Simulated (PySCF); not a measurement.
# C4H9AlO: what the fields show

Input file:

```
{"job": {"kind": "nmr", "xc": "PBE0", "basis": "pcSseg-1"}, "charge": 0, "multiplicity": 1}
C     -2.147205     0.389271     0.101865
C     -0.966272     0.102876    -0.824658
C     -0.312116    -1.199157    -0.487634
C      0.960985    -1.347702    -0.150732
O      1.852909    -0.330660    -0.080043
Al     2.736695     1.059339    -0.037142
H     -2.622078     1.329211    -0.168889
H     -1.810165     0.456391     1.133546
H     -2.888552    -0.403994     0.032392
H     -0.233175     0.912600    -0.746351
H     -1.323537     0.066081    -1.858332
H     -0.941199    -2.076244    -0.507836
H      1.381377    -2.317703     0.090349
H      4.262878     0.940542    -0.062144
H      2.045041     2.427139     0.038042
```

Run with:

```sh
OMP_NUM_THREADS=1 python probes_run.py task.json out
```

Geometry: GFN2-xTB.

All numbers below come from PBE0/pcSseg-1, SCF density, gas phase, non-relativistic in PySCF.

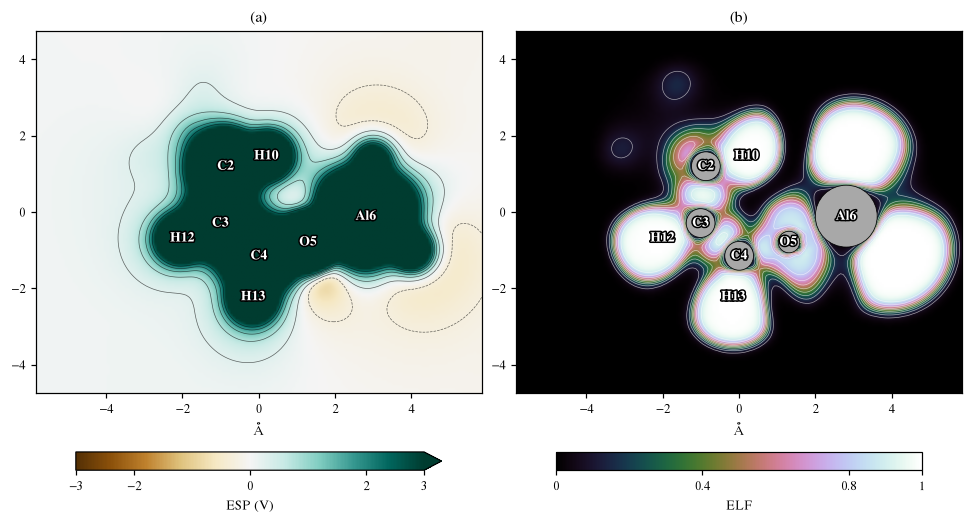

Figure 1. (a) molecular electrostatic potential; (b) ELF on the plane of atoms C2, C3 and H12. Grey discs cover the atomic cores in the ELF map.

Question: What do the fields say about this system?

Answer: The plane passes through C, O, Al and H nuclei.
C–C (1.33 Å): the ELF peaks at about 0.95 between the atoms; a multiple bond.
C–O (1.35 Å): the ELF peaks at about 0.90 between the atoms, as expected for a shared but strongly polarised pair.
Al–O (1.65 Å): the ELF peaks at about 0.80 in the valence shell of O, 0.6 Å from its nucleus, and is about 0.30 at the midpoint.
C–H (1.08 Å): the ELF climbs to about 1 towards the hydrogen, as it does in any bond to H (an ordinary covalent bond to hydrogen).
C–C (1.50 Å): the ELF peaks at about 0.95 between the atoms: localised, covalent bonding.
In this plane, outside the dense part of the molecule, the potential is most negative (−0.8 V) near O5.

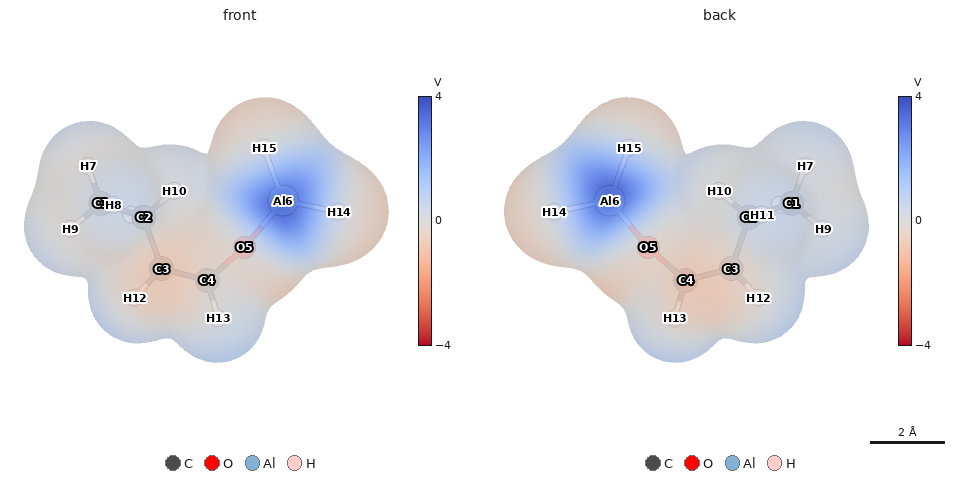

Figure 2. The molecular electrostatic potential painted on the density surface at 0.002 e/bohr³, seen from the front and from behind; red is negative and blue positive.

Question: Where is the surface potential most negative and most positive?

Answer: The most negative region (about −0.7 V, or −16 kcal/mol for a unit charge) lies over the π face of C3 and C4, the most positive (about +3.3 V, or +76 kcal/mol for a unit charge) over Al6.

Question: What dipole moment does the calculation give?

Answer: Its dipole moment is 0.38 D.

Time and hardware: the PBE0/pcSseg-1 NMR shielding run behind this (15 atoms in its input) needed 48 s on one thread of Intel Xeon at 2.7 GHz, with a peak memory of 0.72 GiB. The host was shared with other jobs, which can slow a run.
